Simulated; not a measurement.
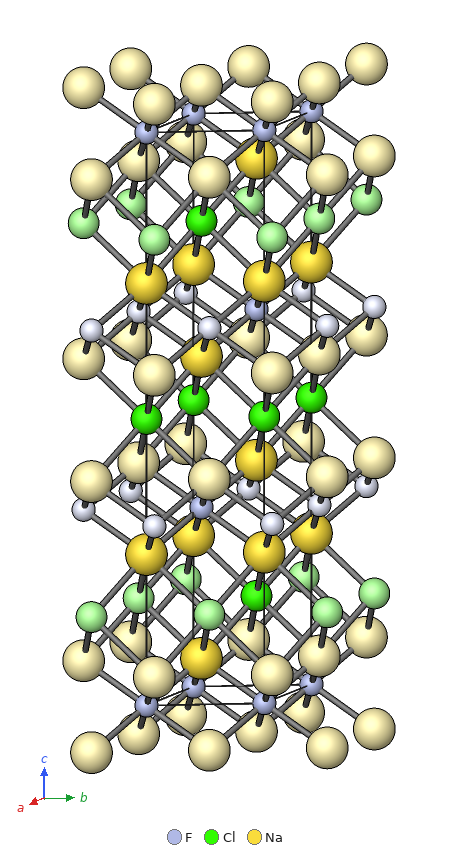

The figure gives a ball-and-stick picture of the atoms, viewed slightly off an axis. Thin lines show the conventional unit cell, with boundary atoms drawn in all their periodic places. Neighbours across the faces are drawn wherever a bond reaches them, in fainter colours.

Na$_{2}$ClF, space group R-3m (No. 166), a = 3.621 Å, b = 3.621 Å, c = 17.762 Å, α = 90.00°, β = 90.00°, γ = 120.00°. Provenance: a structure type filled with these elements by a generator (whether the compound takes this form wasn't checked). Earlier steps of the study may have refined or changed the cell and positions. A calculation with the program used it as input.

This one geometry was computed with an electronic-structure code (DFT, plane waves, PAW) at four levels of theory: r2SCAN, PBE, PBE0 and HSE06. It was relaxed beforehand with r2SCAN.

> Which level gives the highest pressure at this volume, and what does that say about its equilibrium volume?

Highest: PBE (1.9 GPa), which points to the largest equilibrium volume. Lowest, with the smallest volume: r2SCAN (0.0 GPa). Levels within 0.5 GPa of each other can't be told apart.

> How does the band gap change with the level of theory?

PBE: a gap of 4.34 eV, direct; r2SCAN: a gap of 5.02 eV, direct; HSE06: a gap of 5.78 eV, direct; PBE0: a gap of 6.52 eV, direct.

> Collect the results in a table.

| level | cutoff (eV) | k-mesh of the run's cell | gap (eV) | pressure (GPa) |
| --- | --- | --- | --- | --- |
| r2SCAN | 500 | 8×8×8 | 5.02 | 0.0 |
| PBE | 420 | 8×8×8 | 4.34 | 1.9 |
| PBE0 | 420 | 6×6×6 | 6.52 | 0.8 |
| HSE06 | 420 | 6×6×6 | 5.78 | 0.9 |

Gaps are taken on the k-mesh, the band path or extra points of each run.

Wall time of the runs with 4 atoms in the input: PBE band structure, 5.3 s; r2SCAN single point, 9.9 s; PBE0 single point, 4.3 min; HSE06 single point, 5.1 min. They ran on 2 threads (processor not recorded). Each time covers all that its run computed. The program was a development build.
